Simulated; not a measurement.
```json
{"atom": "W", "x (Å)": "0.3001", "y (Å)": "-0.1671", "z (Å)": "0.1533"}
{"atom": "F", "x (Å)": "-0.3121", "y (Å)": "-0.3538", "z (Å)": "1.9439"}
{"atom": "F", "x (Å)": "2.0783", "y (Å)": "-0.2901", "z (Å)": "-0.5091"}
{"atom": "H", "x (Å)": "0.2967", "y (Å)": "1.0326", "z (Å)": "-1.0450"}
{"atom": "H", "x (Å)": "-0.9286", "y (Å)": "1.0000", "z (Å)": "0.2154"}
{"atom": "H", "x (Å)": "-0.1192", "y (Å)": "-1.7805", "z (Å)": "-0.2972"}
{"atom": "H", "x (Å)": "-0.8981", "y (Å)": "-0.3702", "z (Å)": "-1.0194"}
{"atom": "N", "x (Å)": "1.3798", "y (Å)": "1.6506", "z (Å)": "1.2555"}
{"atom": "H", "x (Å)": "2.3974", "y (Å)": "1.6501", "z (Å)": "1.0977"}
{"atom": "H", "x (Å)": "1.0185", "y (Å)": "2.5437", "z (Å)": "0.8970"}
{"atom": "H", "x (Å)": "1.2094", "y (Å)": "1.6393", "z (Å)": "2.2710"}
```

Core potentials replace the inner electrons of W.

All numbers below come from RKS PBE-D4/def2-SVP.

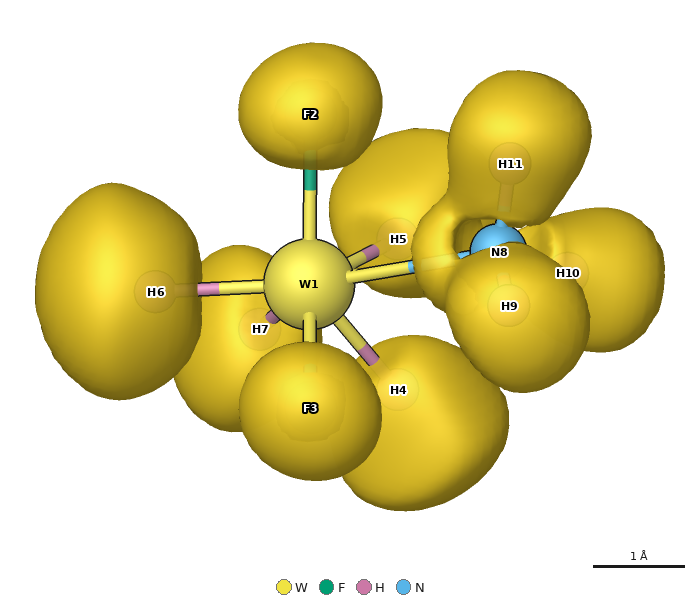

F2H7NW. Isosurface of the ELF at 0.75 (yellow), seen at a tilt. Core shells and regions of very low density are left out.

Q: What do the ELF domains correspond to?

A: The ELF exceeds this value in four regions around hydrogen nuclei, two regions wrapped around F (the valence shell of each) and one joined region spread over several atoms (H, N), in which their bonds and any lone pairs are merged.

Values along some short contacts:
W–F (1.90 Å): the ELF peaks at about 0.85 in the valence shell of F, 0.5 Å from its nucleus, and drops to about 0.20 between the two atoms. W–N (2.38 Å): the ELF peaks at about 0.95 in the valence shell of N, 0.7 Å from its nucleus, and is about 0.20 at the midpoint.

The PBE-D4/def2-SVP relaxation behind this (11 atoms in its input) needed 27 s of wall time on 2 threads of Arm Neoverse V2, with a peak memory of 0.15 GiB. Command: `dft run input.yaml --threads 2 --pin off --max-ram 3072MiB --backend cpu --events-out ev --progress --plain --runs-dir out`. The host was shared, and the program was a development build.
